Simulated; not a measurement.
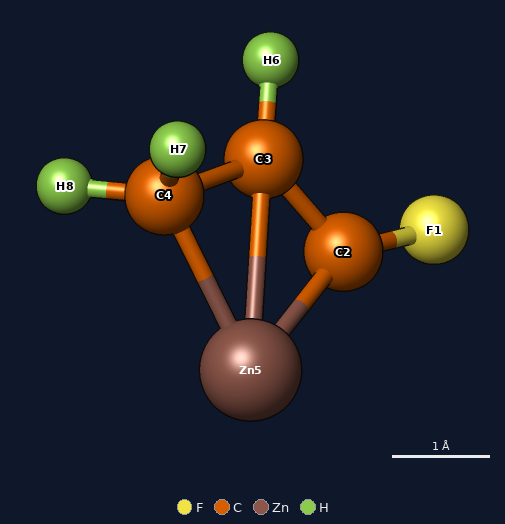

Fig. 1: The input geometry (ball-and-stick view, seen at a tilt; atoms are numbered from 1 in the order of the input). Sticks mark near contacts.

Single-point calculation, with input and output: C$_{3}$H$_{3}$FZn (charge −1)

The run: single-point calculation of C$_{3}$H$_{3}$FZn, charge −1, multiplicity 2. Method and program: UKS CAM-B3LYP/def2-SVPD.

The geometry comes from this level: PBE0-D4/def2-TZVP.

The input:
```yaml
crystal:
  periodic: [true, true, true]
  atoms:
    - {symbol: F, position_ang: [0.804532, 1.885892, 1.553744]}
    - {symbol: C, position_ang: [0.312601, 1.217227, 0.515485]}
    - {symbol: C, position_ang: [0.216505, -0.125344, 0.480261]}
    - {symbol: C, position_ang: [-0.357475, -0.775239, -0.748629]}
    - {symbol: Zn, position_ang: [-0.479092, 1.178044, -1.298347]}
    - {symbol: H, position_ang: [0.548722, -0.730291, 1.327418]}
    - {symbol: H, position_ang: [0.342195, -1.403063, -1.299325]}
    - {symbol: H, position_ang: [-1.295889, -1.304425, -0.586409]}
basis:
  gaussian: {orbitals: def2-SVPD}
total_charge: -1
magnetization: {spin_polarized: true, initial_magnetization: 1}
hamiltonian: {xc: {name: CAM-B3LYP}}
```

Machine: 4 threads of Intel Xeon, 15 GiB of memory available, shared host.

Launched with:
```bash
dft run in.yaml --threads 4 --pin off --events-out ev --progress --plain --max-ram 10444MiB
```

Output:
```
Error: YAML parse error: error: line 2 column 3: crystal: missing field `lattice` (a structure is typed as `lattice` and `atoms`, a molecule's as `atoms` in Å alone, or read from a run's directory, `checkpoint`)
 --> <input>:2:3
  |
1 | crystal:
2 |   periodic: [true, true, true]
  |   ^ crystal: missing field `lattice` (a structure is typed as `lattice` and `atoms`, a molecule's as `atoms` in Å alone, or read from a run's directory, `checkpoint`)
3 |   atoms:
4 |     - {symbol: F, position_ang: [0.804532, 1.885892, 1.553744]}
  |
```

Outcome:

- outcome: refused by the program

This input holds a deliberate fault: periodic. The program refused the input: “YAML parse error: error: line 2 column 3: crystal: missing field `lattice` (a structure is typed as `lattice` and `atoms`, a molecule's as `atoms` in Å alone, or read from a run's directory, `checkpoint`) --> <input>:2:3 | 1 | crystal: 2 | periodic: [true, true, true] | ^ crystal: missing field `lattice` (a structure …”

Timing: the run behind this (8 atoms in its input) lasted 0.05 s of wall time on 4 threads of Intel Xeon 6975P-C. The machine was shared, so the time is rough. The program was a development build.
